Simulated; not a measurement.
# Scatterers in a linear Tl chain, part 3 of 5

Wanted: T(E), conductance and thermopower of the chain with each of a few defects.

DFT PBE, plane waves, PAW; relaxation of a chain's period (the session's first sound run).

So far, conductance of the lead as this run defines it (G₀): step 3 (the wire at its relaxed period) 2.99.

## Step 6: Relaxation of the scattering region, 12 atoms, spin none

This step: DFT PBE, plane waves, PAW; relaxation of a junction in a chain, ends held.

System of this step: linear Tl chain, two Tl replaced by Si, 2 periods apart. The cell holds 12 atoms: 10 Tl and 2 Si. Its edges and angles: a = 7.500 Å, b = 7.500 Å, c = 35.099 Å, α = 90.0°, β = 90.0°, γ = 90.0°. Regions: held atoms, 8 atoms (8 Tl); free atoms, 4 atoms (2 Tl and 2 Si). Vacuum lies along a and b. The structure's axis is c.

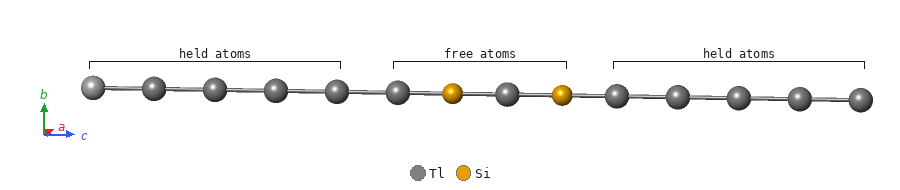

The cell of this step (thallium grey, silicon orange). Some periodic images of atoms are drawn too.

4 atoms at the defect are free to relax, while 8 stay where the perfect chain has them, so that the ends still repeat as a lead.

The input, input.yaml:

```yaml
crystal:
  lattice:
    - [7.5, 0.0, 0.0]
    - [0.0, 7.5, 0.0]
    - [0.0, 0.0, 35.0988171773]
  atoms:
    - { symbol: Tl, position: [0.5, 0.5, 0.0] }
    - { symbol: Tl, position: [0.5, 0.5, 0.086239414] }
    - { symbol: Tl, position: [0.5, 0.5, 0.172478828] }
    - { symbol: Tl, position: [0.5, 0.5, 0.258718243] }
    - { symbol: Tl, position: [0.5, 0.5, 0.344957657] }
    - { symbol: Si, position: [0.5, 0.5, 0.422478828] }
    - { symbol: Tl, position: [0.5, 0.5, 0.5] }
    - { symbol: Si, position: [0.5, 0.5, 0.577521172] }
    - { symbol: Tl, position: [0.5, 0.5, 0.655042343] }
    - { symbol: Tl, position: [0.5, 0.5, 0.741281757] }
    - { symbol: Tl, position: [0.5, 0.5, 0.827521172] }
    - { symbol: Tl, position: [0.5, 0.5, 0.913760586] }
kpoints:
  mp_grid: { grid: [1, 1, 2] }
scf:
  occupations: { method: fermi_dirac, width: 0.05 }
hamiltonian:
  xc: pbe
relax:
  constraints: [{ sites: [0, 1, 2, 3, 8, 9, 10, 11] }]
  f_tol: 0.03
  max_steps: 40
```

Launch:

```bash
> dft run input.yaml --threads 4 --pin off --max-ram 8192MiB --backend cpu --events-out ev --progress --plain --runs-dir out
```

Numbers of over 12 decimals in the logs are rounded to 6 here.

The program printed:

```text
[...]
Crystal: 12 atoms, lattice volume = 1974.308 Å³
Basis set: ecut = 420 eV, 38605 PW (Γ), exchange–correlation on 108×108×480 points (8 copies of the dense FFT grid, shifted against one another)
Bands: 83, of which v1, the nominal top of the filled ones, is band 69 counted from 1 (68 counted from 0)
Symmetry: 8 space group operations
k-points: 2
[...]
SCF iter   1: F=—  HF=-115697.977685 eV  |F-HF|=—  |Δ(HF+E_count)|=         —  Δρ=5.57e-3  dr2=1.89e1  ethr=1.77e-3  ⟨swp⟩=5.5  Hψ=552  notcnv=0
[...]
SCF iter   8: F=-115697.768064 eV  HF=-115697.768069 eV  |F-HF|=5.11e-6  |Δ(HF+E_count)|=   3.84e-6  Δρ=9.47e-6  dr2=7.03e-6  ethr=1.63e-8  ⟨swp⟩=5.0  Hψ=553  notcnv=0
SCF 1 converged in 8 iterations: F = -115697.768064 eV  dr2 = 7.03e-6
[...]
relax step   1: F+E_penalty+E_count = -115697.76806354 eV  Δ(F+E_penalty+E_count) = +0.000e0 eV  max|allowed force component| = 6.737e-1 eV/Å  Δτ_max = 0.0000 Å  (8 SCF iters, dr2 threshold 2.25e-5 eV, accepted)
[...]
SCF iter   7: F=-115697.856266 eV  HF=-115697.856285 eV  |F-HF|=1.89e-5  |Δ(HF+E_count)|=   1.86e-5  Δρ=1.40e-5  dr2=2.54e-5  ethr=2.06e-8  ⟨swp⟩=3.5  Hψ=721  notcnv=0
SCF 2 converged in 7 iterations: F = -115697.856266 eV  dr2 = 2.54e-5
relax step   2: F+E_penalty+E_count = -115697.85626571 eV  Δ(F+E_penalty+E_count) = -8.820e-2 eV  max|allowed force component| = 2.898e-1 eV/Å  Δτ_max = 0.1509 Å  (7 SCF iters, dr2 threshold 2.84e-5 eV, accepted)
[...]
SCF iter   9: F=-115697.926773 eV  HF=-115697.926776 eV  |F-HF|=3.30e-6  |Δ(HF+E_count)|=   1.68e-6  Δρ=7.10e-6  dr2=5.00e-6  ethr=3.80e-9  ⟨swp⟩=5.0  Hψ=605  notcnv=0
SCF 3 converged in 9 iterations: F = -115697.926773 eV  dr2 = 5.00e-6
[...]
relax step   3: F+E_penalty+E_count = -115697.92677282 eV  Δ(F+E_penalty+E_count) = -7.051e-2 eV  max|allowed force component| = 2.048e-1 eV/Å  Δτ_max = 0.1950 Å  (9 SCF iters, dr2 threshold 5.25e-6 eV, accepted)
[...]
relax step   4: F+E_penalty+E_count = -115697.93751958 eV  Δ(F+E_penalty+E_count) = -1.075e-2 eV  max|allowed force component| = 6.787e-1 eV/Å  Δτ_max = 0.1974 Å  (9 SCF iters, dr2 threshold 7.76e-6 eV, accepted)
[...]
relax step   5: F+E_penalty+E_count = -115697.96183474 eV  Δ(F+E_penalty+E_count) = -2.432e-2 eV  max|allowed force component| = 1.129e-1 eV/Å  Δτ_max = 0.1081 Å  (6 SCF iters, dr2 threshold 1.00e-4 eV, accepted)
SCF iter   1: F=—  HF=-115697.964629 eV  |F-HF|=—  |Δ(HF+E_count)|=         —  Δρ=3.65e-4  dr2=7.23e-2  ethr=4.30e-4  ⟨swp⟩=2.0  Hψ=251  notcnv=0  defer=1
[...]
SCF iter   9: F=-115697.963272 eV  HF=-115697.963273 eV  |F-HF|=2.29e-8  |Δ(HF+E_count)|=   1.25e-8  Δρ=5.02e-7  dr2=3.29e-8  ethr=7.25e-11  ⟨swp⟩=5.0  Hψ=576  notcnv=0
SCF 6 converged in 9 iterations: F = -115697.963272 eV  dr2 = 3.29e-8
relax step   6: F+E_penalty+E_count = -115697.96327248 eV  Δ(F+E_penalty+E_count) = -1.438e-3 eV  max|allowed force component| = 2.015e-2 eV/Å  Δτ_max = 0.0268 Å  (9 SCF iters, accepted)
NSCF: frozen V_eff on 2 k-points
the band table was solved once a step of the walk had ended and its energy, with any forces and stress, was formed, with the checks that follow a solve (768 applications of the Hamiltonian). They found nothing against the state; the energy, forces and stress were not computed again (output.eigenvalues in the input reference)
SCF converged after 9 iterations
Free energy (F): -115697.963272 eV
[...]
Internal energy: -115697.700398 eV  (E = F + TS)
E sigma→0 (E₀):  -115697.831835 eV
Entropy (-TS):   -0.262874 eV (-21.906 meV/atom)
Fermi energy:    -1.115506 eV
[...]
--- Forces (eV/Å), atoms counted from 1 ---
  atom   1  Tl     0.00000000     0.00000000     0.05311161
  atom   2  Tl     0.00000000     0.00000000     0.03227157
  atom   3  Tl     0.00000000     0.00000000    -0.28389183
  atom   4  Tl     0.00000000     0.00000000     0.37299133
  atom   5  Tl     0.00000000     0.00000000     0.00404144
  atom   6  Si     0.00000000     0.00000000    -0.02015239
  atom   7  Tl     0.00000000     0.00000000     0.01425599
  atom   8  Si     0.00000000     0.00000000    -0.01233981
  atom   9  Tl     0.00000000     0.00000000    -0.30352457
  atom  10  Tl     0.00000000     0.00000000    -0.08655388
  atom  11  Tl    -0.00000000     0.00000000     0.15712531
  atom  12  Tl    -0.00000000     0.00000000     0.07265132
  max |Σ_I F_I| component: 1.39e-5 eV/Å
--- Band table (eV) ---
  k-point 0: bands = [... 65 lower, -1.5272, -1.2000, -1.2000, -1.1628, -1.1628, -1.0509, -0.9153, -0.9153, ... 10 higher]
  k-point 1: bands = [... 65 lower, -1.5588, -1.2352, -1.2352, -1.0652, -1.0652, -1.0185, -1.0185, -0.6172, ... 10 higher]
--- Relaxed structure (6 steps of the walk, 6 accepted, 0 SCFs on fresh bases) ---
  F+E_penalty+E_count = -115697.96327248 eV   max|allowed force component| = 2.015e-2 eV/Å
  atoms:
    - { symbol: Tl, position: [0.5, 0.5, 0.0] }
    - { symbol: Tl, position: [0.5, 0.5, 0.086239414] }
    - { symbol: Tl, position: [0.5, 0.5, 0.172478828] }
    - { symbol: Tl, position: [0.5, 0.5, 0.258718243] }
    - { symbol: Tl, position: [0.5, 0.5, 0.361464] }
    - { symbol: Si, position: [0.5, 0.5, 0.438238] }
    - { symbol: Tl, position: [0.5, 0.5, 0.509172] }
    - { symbol: Si, position: [0.5, 0.5, 0.580470] }
    - { symbol: Tl, position: [0.5, 0.5, 0.655042343] }
    - { symbol: Tl, position: [0.5, 0.5, 0.741281757] }
    - { symbol: Tl, position: [0.5, 0.5, 0.827521172] }
    - { symbol: Tl, position: [0.5, 0.5, 0.913760586] }
```

Wall time 30 s (4 threads of Arm Neoverse V2, shared host); peak memory 2.1 GiB.

Step by step:

| step | energy less that of the first step (eV) | largest force component (eV/Å) |
| --- | --- | --- |
| 1 | 0.0000 | 0.6737 |
| 2 | -0.0882 | 0.2898 |
| 3 | -0.1587 | 0.2048 |
| 4 | -0.1695 | 0.6787 |
| 5 | -0.1938 | 0.1129 |
| 6 | -0.1952 | 0.0202 |

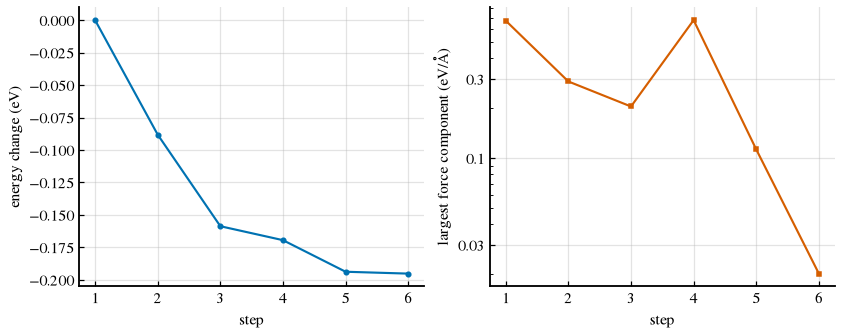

Energy and largest force along the relaxation.

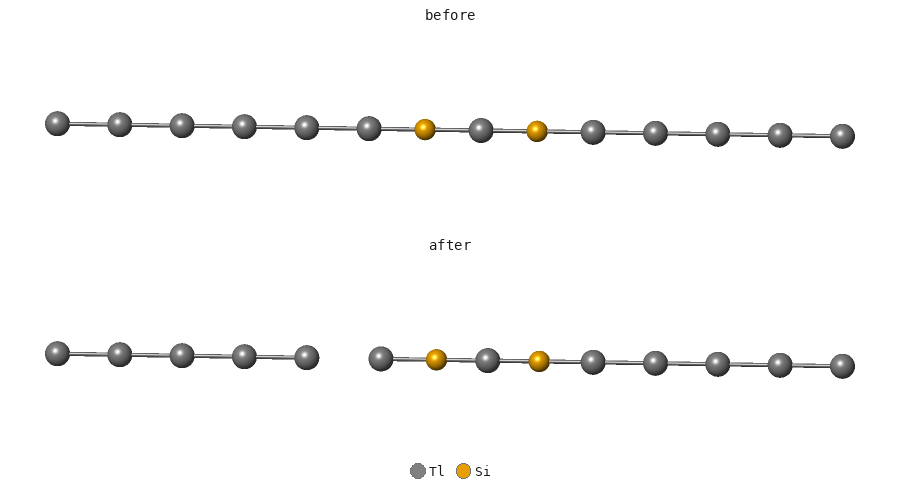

The structure before and after the relaxation, drawn at the same scale.

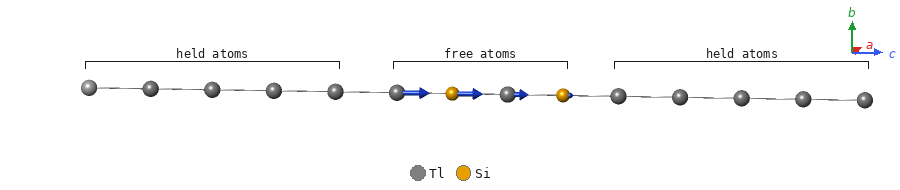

Displacements in the relaxation, exaggerated; the longest in the cell stands for 0.58 Å. Some periodic images of atoms are drawn too.

The atoms that moved most (Å):

| atom | dx | dy | dz | length |
| --- | --- | --- | --- | --- |
| Tl5 | 0.000 | 0.000 | 0.579 | 0.579 |
| Si6 | 0.000 | 0.000 | 0.553 | 0.553 |
| Tl7 | 0.000 | 0.000 | 0.322 | 0.322 |
| Si8 | 0.000 | 0.000 | 0.104 | 0.104 |

Numbers from this step:

- energy at zero smearing: -115697.8318 eV

The largest force component on a free atom ends at 0.020 eV/Å, under the limit of 0.03. The first Si ends nearest to Tl at 2.49 Å and Tl at 2.69 Å. 1 atom of the wire itself, hydrogen apart, moved by over 0.45 Å, up to 0.58 Å.

## Step 7: The open system, 12 atoms

This step: DFT PBE, plane waves, PAW; transmission of a junction in a chain.

The transmission is computed for this geometry, without spin, unlike the transmission run before.

The input, input.yaml:

```yaml
crystal:
  lattice:
    - [7.5, 0.0, 0.0]
    - [0.0, 7.5, 0.0]
    - [0.0, 0.0, 35.0988171773]
  atoms:
    - { symbol: Tl, position: [0.5, 0.5, 0.0] }
    - { symbol: Tl, position: [0.5, 0.5, 0.086239414] }
    - { symbol: Tl, position: [0.5, 0.5, 0.172478828] }
    - { symbol: Tl, position: [0.5, 0.5, 0.258718243] }
    - { symbol: Tl, position: [0.5, 0.5, 0.3614641889] }
    - { symbol: Si, position: [0.5, 0.5, 0.4382375557] }
    - { symbol: Tl, position: [0.5, 0.5, 0.5091716894] }
    - { symbol: Si, position: [0.5, 0.5, 0.5804702526] }
    - { symbol: Tl, position: [0.5, 0.5, 0.655042343] }
    - { symbol: Tl, position: [0.5, 0.5, 0.741281757] }
    - { symbol: Tl, position: [0.5, 0.5, 0.827521172] }
    - { symbol: Tl, position: [0.5, 0.5, 0.913760586] }
kpoints:
  mp_grid: { grid: [1, 1, 4] }
scf:
  occupations: { method: fermi_dirac, width: 0.05 }
hamiltonian:
  xc: pbe
output:
  transmission:
    e_range: [-2, 2]
    de: 0.035
    kmesh: [1, 1]
    reduced_basis: true
    leads: [[11, 0]]
  dos: { projected: true, e_range: [-4, 3] }
  write_potential: true
  write_density: true
  volumetric_format: npy
```

The program printed:

```text
[...]
Crystal: 12 atoms, lattice volume = 1974.308 Å³
Basis set: ecut = 420 eV, 38605 PW (Γ)
Bands: 83, of which v1, the nominal top of the filled ones, is band 69 counted from 1 (68 counted from 0)
Symmetry: 8 space group operations
[...]
k-points: 3 of 4 (time reversal used)
[...]
SCF iter   1: F=—  HF=-115698.305232 eV  |F-HF|=—  |Δ(HF+E_count)|=         —  Δρ=6.39e-3  dr2=2.16e1  ethr=1.77e-3  ⟨swp⟩=6.3  Hψ=979  notcnv=0
[...]
SCF iter  13: F=-115697.987120 eV  HF=-115697.987120 eV  |F-HF|=3.48e-8  |Δ(HF+E_count)|=   8.56e-9  Δρ=6.96e-7  dr2=4.39e-8  ethr=7.25e-11  ⟨swp⟩=6.3  Hψ=626  notcnv=0
SCF 1 converged in 13 iterations: F = -115697.987120 eV  dr2 = 4.39e-8
[...]
transmission: 44 of 264 steps passed
transmission: 88 of 264 steps passed
[...]
transmission: 264 of 264 steps passed
WARN: The output density's exchange-correlation potential varies sharply where the density is thin. Do not read a vacuum level from v_tot or v_xc, or from such a field of the output density. On a cell that repeats whose density bears no net charge and no dipole along the vacuum's axis use v_es (v_loc + v_h of the components); under efield.dipole_correction with no amplitude use v_es + v_field, which holds any externa [...]
SCF converged after 13 iterations
Free energy (F): -115697.987120 eV
[...]
Internal energy: -115697.734963 eV  (E = F + TS)
E sigma→0 (E₀):  -115697.861042 eV
Entropy (-TS):   -0.252157 eV (-21.013 meV/atom)
Fermi energy:    -1.119309 eV
[...]
--- Band table (eV) ---
  k-point 0: bands = [... 65 lower, -1.5415, -1.2064, -1.2064, -1.1688, -1.1688, -1.0626, -0.9212, -0.9212, ... 10 higher]
  k-point 1: bands = [... 65 lower, -1.5659, -1.2293, -1.2293, -1.1256, -1.1256, -0.9646, -0.9646, -0.7991, ... 10 higher]
  k-point 2: bands = [... 65 lower, -1.5657, -1.2414, -1.2414, -1.0715, -1.0715, -1.0243, -1.0243, -0.6232, ... 10 higher]
--- Transmission ---
  basis      : 497 plane waves across, 44 finite elements along
  points     : 1, standing for a mesh of 1 x 1
[...]
crystal 0  : Tl1, at the sites [11, 0], period 3.0269 Å, over 24.22 Å; its Hamiltonian steps by up to 37.0 meV: too much for a lead, lay more layers or, if its atoms are ordered, name the step of that order
[...]
filled         : 8.5 meV under the level at which it is neutral
    channels       : 3.000000e0 a spin
[...]
junction   : crystal 0 to crystal 0, 1.51 to 33.59 Å
    transmission   : 2.184020e0 a spin
    error estimate : 9.560446e-4 a spin from the reduction of the transverse basis, at the most 5.531509e-3 at -0.075000 eV
    conductance    : 2.9226e14 S/m² at 300 K (2.9508e14 on every other energy)
    error estimate : 1.0 % from the energy spacing and 0.0 % from band edges of the leads and from resonances (wavevectors taken as independent; lower de), 0.1 % from the reduction of the transverse basis, 13.2 % from the steps of its leads' Hamiltonians or their offsets (lay more layers), 0.6 % from the distance to neutral
    resistance     : 9.8929e-4 Ω µm² beyond half of each lead's own
```

It took 38 s on 4 threads; peak memory 2.2 GiB; 2.3 min of CPU time.

This step gave:

```yaml
energy_at_zero_smearing: -115697.8610 eV
transmission_at_the_energy_nearest_the_fermi_level_one_spin: 2.184
step_of_the_lead_s_hamiltonian: 37 meV
conductance_of_the_junction: 2.122 G₀
```

The transmission, one spin by energy, zero at the Fermi level:

| energy (eV) | transmission, one spin |
| --- | --- |
| -2.0000 | 0 |
| -1.7550 | 0 |
| -1.5100 | 0 |
| -1.2650 | 0 |
| -0.9850 | 0.362 |
| -0.7400 | 0.462 |
| -0.4950 | 0.488 |
| -0.2500 | 0.498 |
| -0.0050 | 2.18 |
| 0.2400 | 1.00 |
| 0.4850 | 0.761 |
| 0.7650 | 0.826 |
| 1.0100 | 1.01 |
| 1.2550 | 1.41 |
| 1.5000 | 2.25 |
| 1.7450 | 2.88 |

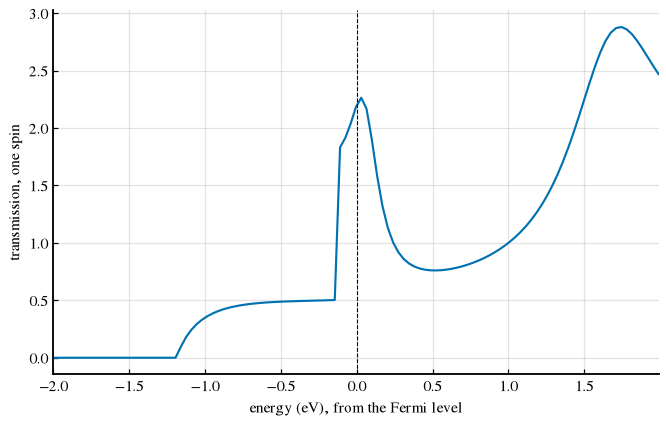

Transmission, one spin, plotted against energy.

Table of open channels of the lead, one spin by energy, zero at the Fermi level:

| energy (eV) | open channels of the lead, one spin |
| --- | --- |
| -1.195 | 0 |
| -0.985 | 1 |
| -0.810 | 1 |
| -0.600 | 1 |
| -0.390 | 1 |
| -0.215 | 1 |
| -0.005 | 3 |
| 0.205 | 3 |
| 0.415 | 3 |
| 0.590 | 3 |
| 0.800 | 3 |
| 1.010 | 3 |
| 1.185 | 3 |
| 1.395 | 3 |
| 1.605 | 3 |
| 1.815 | 3 |

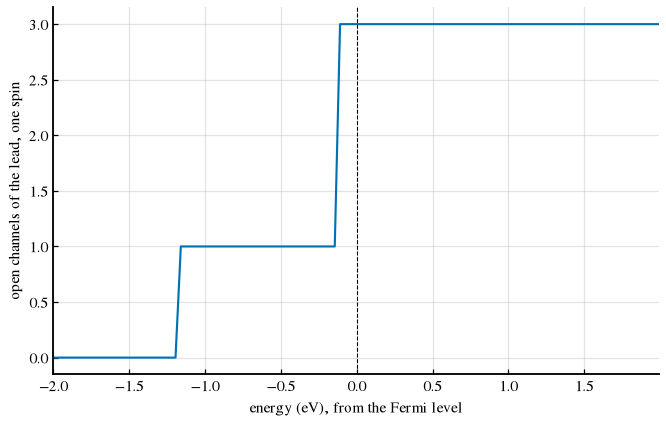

Open channels of the lead, one spin against energy.

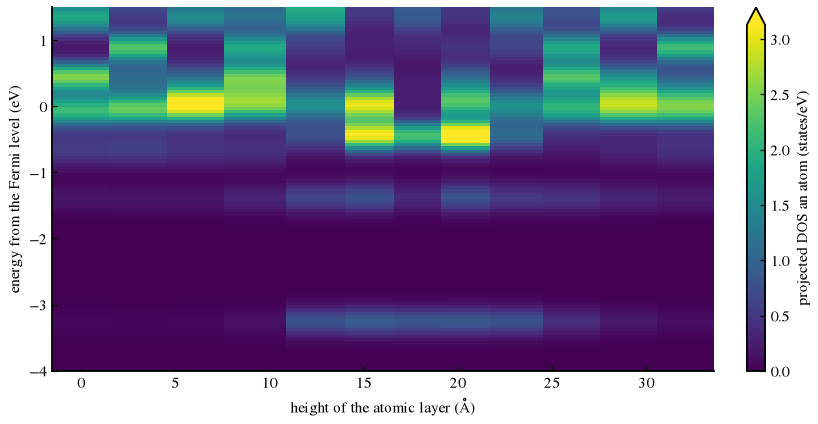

Projected DOS an atom over height of the atomic layer and energy from the Fermi level. Layers: Tl Tl Tl Tl Tl Si Tl Si Tl Tl Tl Tl (hydrogen named only where alone); broadened by a Gaussian of 0.15 eV, since few k-points sample the long cell.

By hand: the program gives 2.9226 × 10^14 S/m² over the cell's cross-section of 56.25 Å² = 5.625 × 10^-19 m², so one cell conducts 1.644 × 10^-4 S. Divided by G0 = 2e²/h = 7.748 × 10^-5 S this is 2.12 G0, a resistance of 6.08 kΩ.

The conductance is 2.12 G₀, with 3 channels a spin open in the lead. The lead's Hamiltonian steps by 37.0 meV, which the program calls too much for a lead. The largest term of the program's error estimate is 13 %.

[end of part 3 of 5]

[Logs are printed without paths, hosts, clocks, repeated set-up lines and the standing remarks that a program may print on its own settings, such as how far it seeks lower states.]

[Hosts, paths, dates, database ids (printed as entryN), source tags and the programs' standing remarks are cut or masked in the printed files.]
